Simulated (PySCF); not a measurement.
```xyz
12
charge 1, multiplicity 1
C     0.9858    0.2599   -0.0895
C     0.4403    1.3946    0.4216
C    -0.9047    1.3217    0.7339
N    -1.6444    0.2615    0.4999
C    -1.1109   -0.8432   -0.0653
C     0.2241   -0.8797   -0.4209
H     2.0148    0.1946   -0.3337
H     0.9475    2.3422    0.4866
H    -1.4158    2.1314    1.2591
H    -2.6293    0.2974    0.7083
H    -1.8270   -1.6124   -0.3212
H     0.6132   -1.7407   -0.8814
```

Geometry: a frame of a GFN2-xTB molecular-dynamics simulation, not a minimum.

Describe the molecule in this file.

The species is C5H6N(+). As SMILES it reads `c1cc[nH+]cc1`. Independent rings (smallest set): 1 of 6 members, 1 of them aromatic. Coordination: 5 C trigonal planar; 1 N trigonal planar.

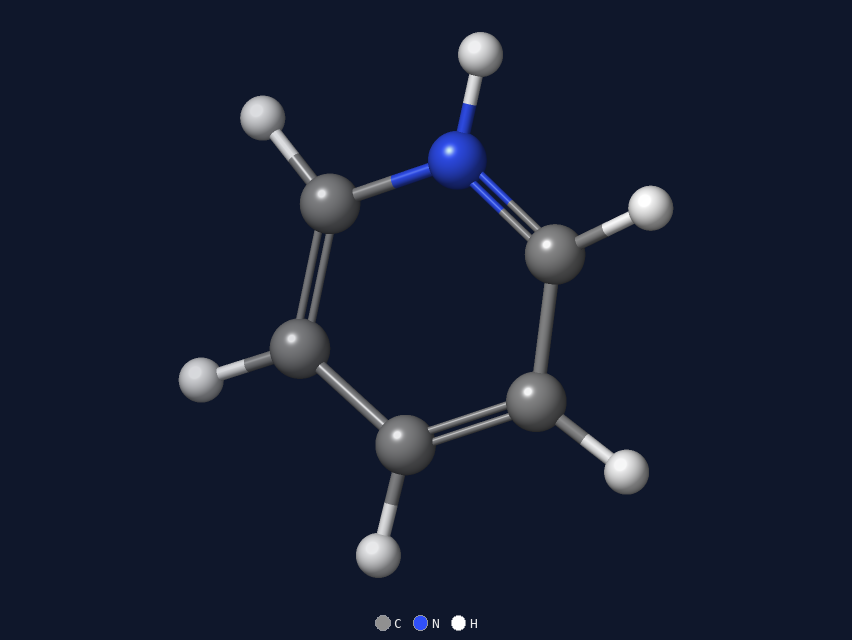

Timing: the TDDFT PBE0/def2-SVPD run behind this (12 atoms in its input) took 12 s (wall time) on one thread of Intel Xeon Platinum 8581C, with a peak memory of 0.76 GiB. The host was shared, so the time is rough.
